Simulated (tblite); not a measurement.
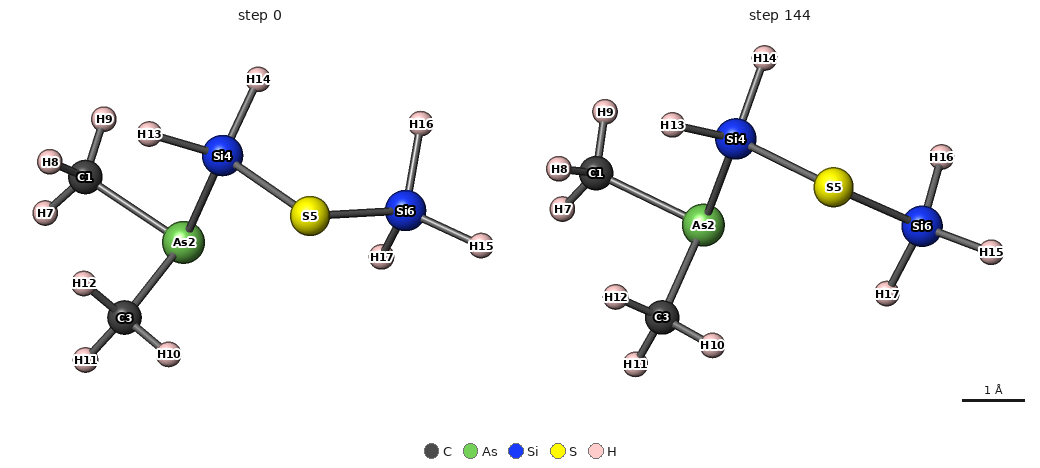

The structure of C$_{2}$H$_{11}$AsSSi$_{2}$ before (left) and after (right) a relaxation, at one scale.

A ball-and-stick model, seen at a tilt.

The calculation used GFN2-xTB geometry optimisation, gas phase (tblite). 

Question: Summarise the run.

Answer: The atom that moves furthest after the best rigid fit is H17 (0.77 Å). Largest moves by element: H 0.77 Å, S 0.47 Å, C 0.32 Å, Si 0.29 Å, As 0.28 Å. Among the contacts that change: C1–H7 1.119 → 1.090 Å, C1–H8 1.111 → 1.089 Å, Si4–H13 1.488 → 1.466 Å, Si6–H16 1.481 → 1.460 Å. Among the angles between lasting bonds that change: Si4–S5–Si6 92.8° → 102.7°, As2–Si4–H13 109.5° → 117.6°, S5–Si4–H13 108.2° → 100.3°. Among other motions, groups turn about Si4–S5 by about 25°. The energy falls by 20.2 kJ/mol in 144 geometry steps.

Cost: the GFN2-xTB geometry optimisation behind this (17 atoms in its input) took 5.6 s of wall time on one thread of Intel Xeon at 2.5 GHz, with a peak memory of 0.18 GiB. The host was shared, so the time is rough.
